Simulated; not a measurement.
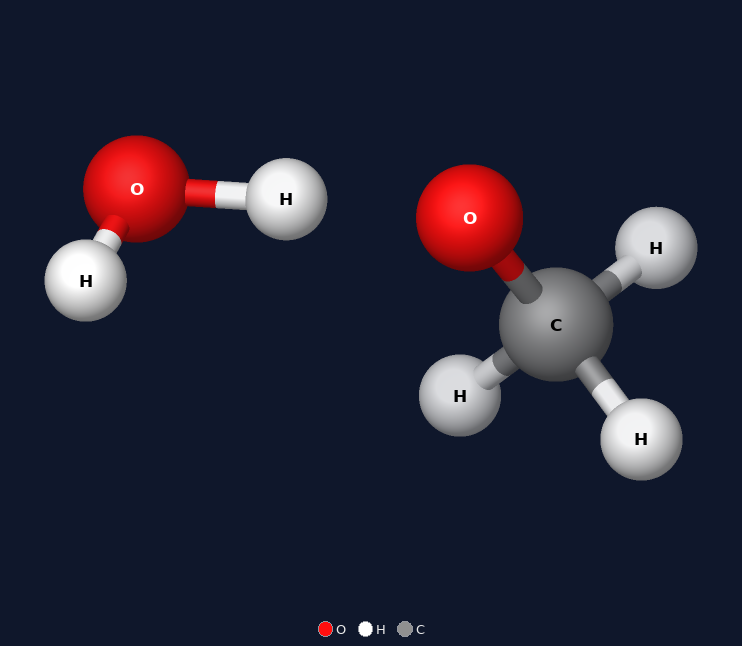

State: charge −1, singlet. The geometry was computed by an optimisation with PBE-D4/def2-SVPD. No frequency run is at hand to confirm it as a minimum. Method: RKS PBE-D4/def2-SVPD.

Estimate the dispersion correction.

−8.6 kJ/mol.

Cost: the run behind this (8 atoms in its input) took 24 s on 2 threads (processor not recorded). The program was a development build.
